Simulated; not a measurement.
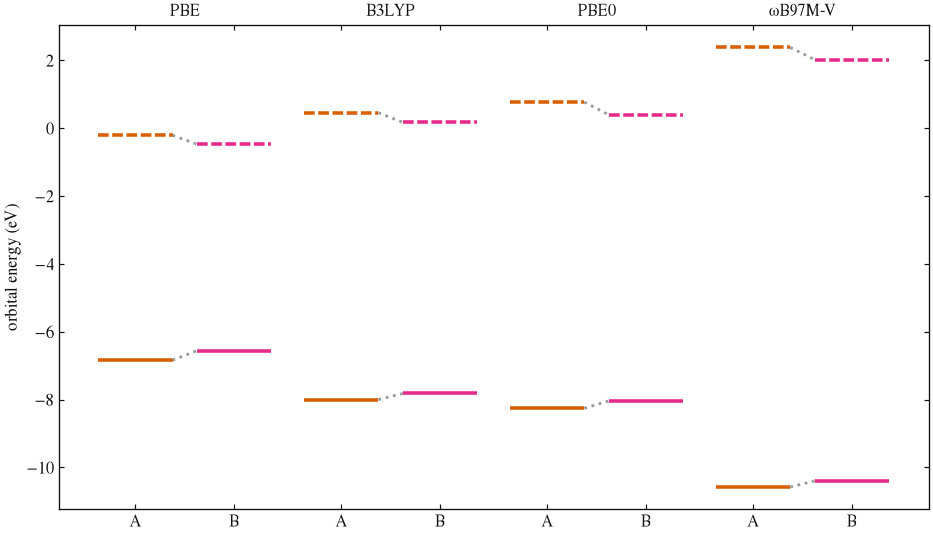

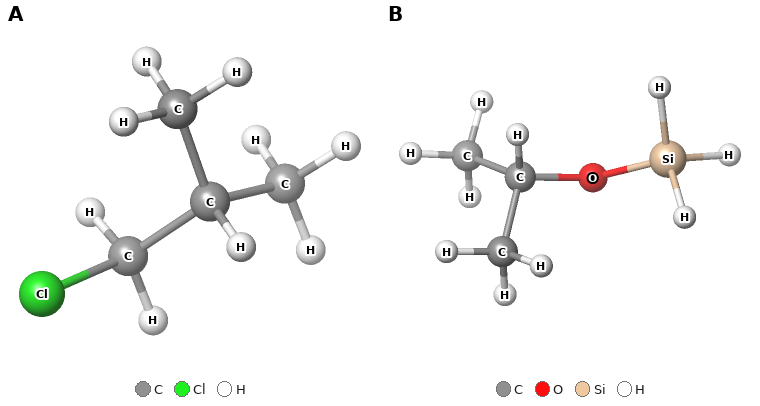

One change: A, C₄H₉Cl (SMILES CC(C)CCl), becomes B, C₃H₁₀OSi (SMILES CC(C)O[SiH3]). CH₂Cl (bound through C) on C is replaced by SiH₃O (bound through O). HOMO (solid) and LUMO (dashed) computed in def2-TZVPP at PBE0-D4/def2-TZVP geometries, both minima by their frequencies, gas phase. Empty levels above zero depend strongly on the basis.

### What does the change do to HOMO and LUMO?

PBE: the HOMO rises by 0.29 eV, the LUMO falls by 0.26 eV, and the separation goes from 6.63 to 6.08 eV. B3LYP: the HOMO rises by 0.18 eV, the LUMO falls by 0.29 eV, and the separation goes from 8.46 to 7.99 eV. PBE0: the HOMO rises by 0.22 eV, the LUMO falls by 0.37 eV, and the separation goes from 9.03 to 8.43 eV. ωB97M-V: the HOMO rises by 0.18 eV, the LUMO falls by 0.36 eV, and the separation goes from 12.96 to 12.42 eV.

### Do the functionals agree on the effect?

They agree on the direction for both levels; the HOMO shift lies between 0.18 and 0.29 eV and the LUMO shift between −0.37 and −0.26 eV, while the separations themselves differ by up to 6.3 eV between functionals.

Note: one conformer of each flexible molecule.
